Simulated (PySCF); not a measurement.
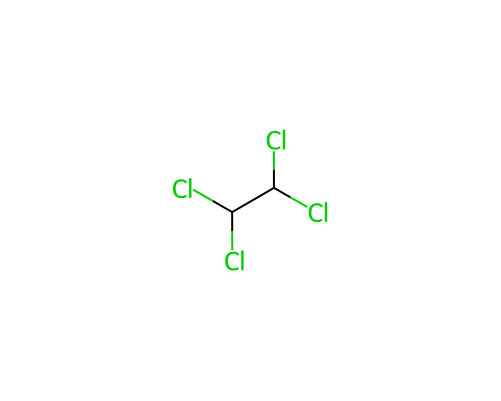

Simulated data, not a measurement (program: PySCF).

Skeletal drawing of a molecule.

**Transcribe the drawing into SMILES.**

ClC(Cl)C(Cl)Cl

**What is the molecular formula?**

C2H2Cl4.

**An optimisation with PBE0-D3(BJ)/def2-SVP gave a structure of which point group?**

C2h. Other conformers may differ.

Time and hardware: the PBE0-D3(BJ)/def2-SVP geometry optimisation behind this (8 atoms in its input) took 19 s of wall time on one thread (processor not recorded).
